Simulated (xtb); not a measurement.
**One shape, several levels: doublet C4H2BrCl+**

We compute a comparison of 3 runs (GFN2-xTB, GFN0-xTB, GFN1-xTB) of doublet C4H2BrCl+. 

The results are computed with xtb 6.7.1.

2 further runs of the same task are left out: 2 set aside as unsound or not needed.

**1. The system as given**

C4H2BrCl+ has 8 atoms, charge +1, and is taken as a doublet. SMILES of the parent species: `C=C1C(Cl)=C1Br`. The coordinates come from a GFN2-xTB relaxation. That shape belongs to the parent species and isn't relaxed for this state.

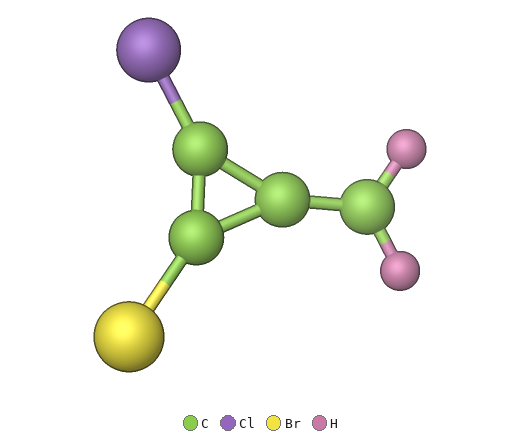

Viewed from a chosen angle; carbon green, chlorine purple, bromine yellow, hydrogen pink.

**2. Energy and gradient at GFN2-xTB (run 1)**

Contents of geom.xyz:

```xyz
8

C      0.59772    -1.26876     0.67541
C      0.09734    -0.21284     0.08895
C     -0.33897     0.55209    -1.07692
Cl    -0.53530     0.61952    -2.73454
C     -0.46251     1.13695     0.11075
Br    -0.98141     2.61242     1.08522
H      0.89934    -2.13113     0.10851
H      0.72380    -1.30825     1.74262
```

Command:

```
xtb geom.xyz --chrg 1 --uhf 1 --grad | tee out.txt
```

What it wrote:

```text
* xtb version 6.7.1
[...]
          :  # basis functions                  38          :
[...]
          :  # electrons                        31          :
[...]
          :  Hamiltonian                  GFN2-xTB          :
[...]
          :  net charge                          1          :
          :  unpaired electrons                  1          :
[...]
   *** convergence criteria satisfied after 16 iterations ***
[...]
         ::                     SUMMARY                     ::
         :::::::::::::::::::::::::::::::::::::::::::::::::::::
         :: total energy             -17.593528305915 Eh    ::
         :: gradient norm              0.098431380252 Eh/a0 ::
         :: HOMO-LUMO gap              3.391819684207 eV    ::
         ::.................................................::
         :: SCC energy               -17.799069478134 Eh    ::
         :: -> isotropic ES            0.109040093520 Eh    ::
         :: -> anisotropic ES         -0.016874759730 Eh    ::
         :: -> anisotropic XC          0.003134237196 Eh    ::
         :: -> dispersion             -0.006079424362 Eh    ::
         :: repulsion energy           0.205541172219 Eh    ::
         :: add. restraining           0.000000000000 Eh    ::
         :: total charge               1.000000000000 e     ::
         :::::::::::::::::::::::::::::::::::::::::::::::::::::
[...]
        16        1.0000           -0.6036197             -16.4253 (HOMO)
        17                         -0.4789727             -13.0335 (LUMO)
[...]
     #   Z          covCN         q      C6AA      α(0)
     1   6          2.833    -0.037    28.903     8.810
     2   6          2.941     0.079    26.231     8.400
     3   6          2.863     0.145    24.848     8.171
     4  17          0.897     0.182    93.887    14.824
     5   6          2.883     0.128    25.188     8.228
     6  35          0.933     0.176   180.158    21.641
     7   1          0.926     0.163     1.306     1.787
     8   1          0.926     0.163     1.305     1.786
[...]
     #   Z sym  total        # sym  WBO       # sym  WBO       # sym  WBO
 ---------------------------------------------------------------------------
     1   6      3.824 --     2      1.658     8      0.934     7      0.933
                             6      0.105
     2   6      3.924 --     1      1.658     5      1.032     3      1.030
                             6      0.103
     3   6      3.891 --     5      1.436     4      1.261     2      1.030
     4  17      1.590 --     3      1.261
     5   6      3.894 --     3      1.436     6      1.239     2      1.032
     6  35      1.591 --     5      1.239     1      0.105     2      0.103
     7   1      0.973 --     1      0.933
     8   1      0.973 --     1      0.934
 ---------------------------------------------------------------------------
[...]
molecular dipole:
                 x           y           z       tot (Debye)
 q only:       -0.241       0.504      -0.308
   full:       -0.423       0.795      -0.898       3.232
molecular quadrupole (traceless):
[...]
          | TOTAL ENERGY              -17.593528305915 Eh   |
          | GRADIENT NORM               0.098431380252 Eh/α |
          | HOMO-LUMO GAP               3.391819684207 eV   |
           -------------------------------------------------
[...]
```

Standard error:

```text
normal termination of xtb
```

It took 0.039 s on 1 thread of Arm Neoverse N1, shared host.

**3. Energy and gradient at GFN0-xTB (run 2)**

Contents of .CHRG:

```
1
```

Contents of .UHF:

```
1
```

Contents of coord:

```
$coord angs
     0.5977200    -1.2687600     0.6754100  C
     0.0973400    -0.2128400     0.0889500  C
    -0.3389700     0.5520900    -1.0769200  C
    -0.5353000     0.6195200    -2.7345400  Cl
    -0.4625100     1.1369500     0.1107500  C
    -0.9814100     2.6124200     1.0852200  Br
     0.8993400    -2.1311300     0.1085100  H
     0.7238000    -1.3082500     1.7426200  H
$end
```

Command:

```
xtb coord --gfn 0 --grad > coord.out
```

What it wrote:

```text
* xtb version 6.7.1
[...]
          :  # basis functions                  40          :
[...]
          :  # electrons                        31          :
[...]
 Zeroth order Hamiltonian       ...        0 min,  0.000 sec ( 16.097%)
[...]
         ::                     SUMMARY                     ::
         :::::::::::::::::::::::::::::::::::::::::::::::::::::
         :: total energy             -15.590130377235 Eh    ::
         :: gradient norm              0.096091585977 Eh/a0 ::
         :: HOMO-LUMO gap              3.562005722197 eV    ::
         ::.................................................::
         :: H0 energy                -17.192289069568 Eh    ::
         :: repulsion energy           0.203676093138 Eh    ::
         :: electrostat energy         1.401059283149 Eh    ::
         :: -> Gsolv                   0.000000000000 Eh    ::
         ::    -> Gsasa                0.000000000000 Eh    ::
         ::    -> Gshift               0.000000000000 Eh    ::
         :: dispersion energy         -0.002576683954 Eh    ::
         :: short-range corr.          0.000000000000 Eh    ::
         :: add. restraining           0.000000000000 Eh    ::
         :: total charge               1.000000000000 e     ::
         :::::::::::::::::::::::::::::::::::::::::::::::::::::
[...]
        16        1.0000           -0.3900091             -10.6127 (HOMO)
        17                         -0.2591078              -7.0507 (LUMO)
[...]
     #   Z          covCN         q      C6AA      α(0)
     1   6          2.833    -0.237    36.240     9.834
     2   6          2.941     0.102    27.130     8.516
     3   6          2.863     0.200    25.071     8.181
     4  17          0.897     0.078    94.998    14.899
     5   6          2.883     0.271    23.680     7.952
     6  35          0.933    -0.032   181.485    21.735
     7   1          0.926     0.309     0.684     1.293
     8   1          0.926     0.310     0.678     1.288
[...]
     #   Z sym  total        # sym  WBO       # sym  WBO       # sym  WBO
 ---------------------------------------------------------------------------
     1   6      3.879 --     2      1.643     8      0.966     7      0.966
                             6      0.115
     2   6      3.927 --     1      1.643     5      1.051     3      1.049
                             6      0.105
     3   6      3.821 --     5      1.372     4      1.210     2      1.049
                             6      0.101
     4  17      1.490 --     3      1.210
     5   6      3.861 --     3      1.372     6      1.263     2      1.051
     6  35      1.640 --     5      1.263     1      0.115     2      0.105
                             3      0.101
     7   1      0.992 --     1      0.966
     8   1      0.991 --     1      0.966
 ---------------------------------------------------------------------------
[...]
          | TOTAL ENERGY              -15.590130377235 Eh   |
          | GRADIENT NORM               0.096091585977 Eh/α |
          | HOMO-LUMO GAP               3.562005722197 eV   |
           -------------------------------------------------
[...]
```

Standard error:

```text
normal termination of xtb
```

It took 0.03 s on 1 thread of Arm Neoverse N1, shared host.

**4. Energy and gradient at GFN1-xTB (run 3)**

Contents of struc.tmol:

```
$coord
      1.129527099211     -2.397608917880      1.276339921833  c
      0.183945940971     -0.402209308365      0.168091138785  c
     -0.640560464464      1.043298896145     -2.035083858132  c
     -1.011570394512      1.170723128728     -5.167531676834  cl
     -0.874017229901      2.148524117393      0.209287168302  c
     -1.854596115969      4.936758322495      2.050768584966  br
      1.699506292921     -4.027252035974      0.205054181783  h
      1.367783769004     -2.472234202542      3.293074539295  h
$end
```

Command:

```
xtb struc.tmol --grad -c 1 -u 1 --gfn 1 | tee struc.out
```

What it wrote:

```text
* xtb version 6.7.1
[...]
          :  # basis functions                  40          :
[...]
          :  # electrons                        31          :
[...]
          :  Hamiltonian                  GFN1-xTB          :
[...]
          :  net charge                          1          :
          :  unpaired electrons                  1          :
[...]
   *** convergence criteria satisfied after 14 iterations ***
[...]
         ::                     SUMMARY                     ::
         :::::::::::::::::::::::::::::::::::::::::::::::::::::
         :: total energy             -17.030265411011 Eh    ::
         :: gradient norm              0.112072687687 Eh/a0 ::
         :: HOMO-LUMO gap              3.306589822191 eV    ::
         ::.................................................::
         :: SCC energy               -17.234663574604 Eh    ::
         :: -> electrostatic           0.118612948337 Eh    ::
         :: repulsion energy           0.208063201067 Eh    ::
         :: dispersion energy         -0.003665037474 Eh    ::
         :: halogen bond corr.         0.000000000000 Eh    ::
         :: add. restraining           0.000000000000 Eh    ::
         :: total charge               1.000000000006 e     ::
         :::::::::::::::::::::::::::::::::::::::::::::::::::::
[...]
        16        1.0000           -0.6214702             -16.9111 (HOMO)
        17                         -0.4999552             -13.6045 (LUMO)
[...]
     #   Z sym  total        # sym  WBO       # sym  WBO       # sym  WBO
 ---------------------------------------------------------------------------
     1   6      3.826 --     2      1.625     7      0.954     8      0.954
     2   6      3.935 --     1      1.625     5      1.077     3      1.051
     3   6      3.898 --     5      1.420     4      1.276     2      1.051
     4  17      1.593 --     3      1.276
     5   6      3.867 --     3      1.420     6      1.183     2      1.077
     6  35      1.466 --     5      1.183
     7   1      0.991 --     1      0.954
     8   1      0.990 --     1      0.954
 ---------------------------------------------------------------------------
[...]
          | TOTAL ENERGY              -17.030265411011 Eh   |
          | GRADIENT NORM               0.112072687687 Eh/α |
          | HOMO-LUMO GAP               3.306589822191 eV   |
           -------------------------------------------------
[...]
```

Standard error:

```text
normal termination of xtb
```

It took 0.039 s on 1 thread of Arm Neoverse N1, shared host.

**5. The series**

| run | level | energy (Eh) | HOMO energy (eV) | LUMO energy (eV) | dispersion energy (kJ/mol) | wall time |
| --- | --- | --- | --- | --- | --- | --- |
| 1 | GFN2-xTB | -17.593528 | -16.43 | -13.03 | -15.96 | 0.039 s |
| 2 | GFN0-xTB | -15.590130 | -10.61 | -7.05 | -6.77 | 0.03 s |
| 3 | GFN1-xTB | -17.030265 | -16.91 | -13.60 | -9.62 | 0.039 s |

**6. Results**

```
                          quantity         value
               run 3: total energy  -17.03027 Eh
run 3: HOMO energy (partly filled)     -16.91 eV
                run 3: LUMO energy     -13.60 eV
          run 3: dispersion energy  -9.62 kJ/mol
   run 3: largest force on an atom    4.060 eV/Å
```

What this shows: Force-field and semi-empirical energies have zeros of their own, so their totals don't compare. All runs together took 0.11 s, the longest 0.039 s.
